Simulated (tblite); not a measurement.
Frequency calculation, with input and output: C$_{6}$H$_{14}$O$_{3}$Si

- system: C$_{6}$H$_{14}$O$_{3}$Si, SMILES CC(C)OC(=O)[C@@H](C)O[SiH3]
- method: GFN2-xTB harmonic vibrations, gas phase (tblite 0.8.0)

It belongs to a series of runs on one base structure; here: CH3 replaced by iPr.

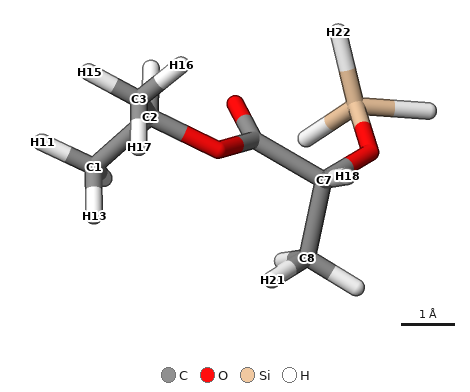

**Figure 1.** The structure as given in the input (stick view, seen at a tilt; atoms are numbered from 1 in the order of the input). Bond lengths as drawn: C–C 1.52 to 1.53 Å, C–H 1.09 to 1.10 Å, C–O 1.20 to 1.45 Å, H–Si 1.46 Å and O–Si 1.63 Å.

Input file:
```
{"job": {"kind": "ir", "xc": "GFN2-xTB", "basis": "xTB"}, "charge": 0, "multiplicity": 1}
C     -2.427778    -0.171015    -1.132341
C     -1.878908     0.657384     0.022917
C     -2.901837     0.862668     1.129506
O     -0.753108    -0.033644     0.609414
C      0.447793     0.223931     0.123048
O      0.687805     1.007332    -0.759831
C      1.523375    -0.610389     0.799002
C      1.466005    -2.022235     0.199926
O      2.771553    -0.050686     0.630519
Si     3.319732     0.967647    -0.521694
H     -3.280835     0.334081    -1.576025
H     -1.663488    -0.301963    -1.894677
H     -2.740659    -1.149024    -0.774163
H     -1.517188     1.622030    -0.354017
H     -3.754252     1.413612     0.743473
H     -2.462103     1.422542     1.950484
H     -3.238832    -0.099449     1.505768
H      1.304275    -0.659171     1.875253
H      1.658014    -1.968092    -0.869276
H      2.235627    -2.635810     0.660246
H      0.491388    -2.469352     0.375946
H      2.878429     2.348233    -0.343617
H      4.729218     0.839850    -0.154045
H      3.094039     0.491285    -1.883975
```

The first line tells a small driver script what to run in tblite; the rest is the geometry in Å.

Run on 1 CPU thread, shared host.

Launch command:
```bash
OMP_NUM_THREADS=1 python <driver script> task.json out
```

Output:
```
mode    cm-1     km/mol
  1      17.8      0.24
  2      52.1      0.90
  3      69.7      2.87
  4      82.8      0.08
  5     104.6      2.72
  6     172.9      4.08
  7     183.1     14.96
  8     198.6      2.04
  9     214.8      1.29
 10     248.1      9.64
 11     271.6      2.26
 12     275.5     11.92
 13     346.5      2.60
 14     374.0      1.27
 15     419.2     17.44
 16     460.6      4.50
 17     481.4      5.75
 18     611.9    122.90
 19     657.2     23.13
 20     690.2     48.47
 21     723.1     25.85
 22     742.1     34.96
 23     792.3    231.23
 24     815.4    208.04
 25     847.1    338.27
 26     867.8      2.84
 27     893.9     12.50
 28     944.1      2.15
 29     949.4      4.15
 30     972.0      1.48
 31     988.7     18.49
 32    1053.1     23.19
 33    1083.3      6.06
 34    1130.9    145.66
 35    1154.3     15.73
 36    1180.7     11.74
 37    1185.6    434.49
 38    1203.0     33.74
 39    1262.2     38.31
 40    1293.9     15.36
 41    1303.5      1.28
 42    1309.8      8.79
 43    1382.1      6.34
 44    1395.0     13.78
 45    1406.7      5.96
 46    1469.9      4.63
 47    1471.7      2.43
 48    1481.3      3.49
 49    1483.1      1.22
 50    1487.1      7.26
 51    1493.4      6.63
 52    1766.5    440.69
 53    2252.5    417.55
 54    2254.5    409.61
 55    2281.5    101.37
 56    2882.0     38.72
 57    2917.0     17.76
 58    3038.3     14.94
 59    3041.0      9.73
 60    3043.7     19.97
 61    3044.9     16.04
 62    3047.7     15.70
 63    3050.1     24.07
 64    3052.7     10.77
 65    3053.2     16.32
 66    3057.8     40.38
```

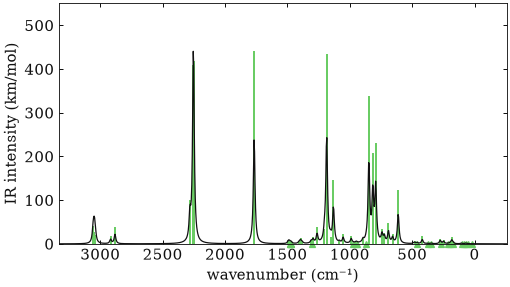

**Figure 2.** Harmonic infrared spectrum, unscaled: sticks (degenerate modes added up, dark ones marked on the axis) with a Lorentzian envelope of 16 cm⁻¹ full width, scaled to the tallest stick. 66 modes from 18 to 3058 cm⁻¹, none imaginary. The strongest line is at 1766 cm⁻¹ (441 km/mol).

Results in brief:

- outcome: converged
- total energy: −925.1377 eV
- zero-point energy: 119.3440 kcal/mol
- wall time: 0.99 s
- peak memory: 0.18 GiB

Hardware: one thread of Intel Xeon Platinum 8581C. The machine was shared with other jobs.
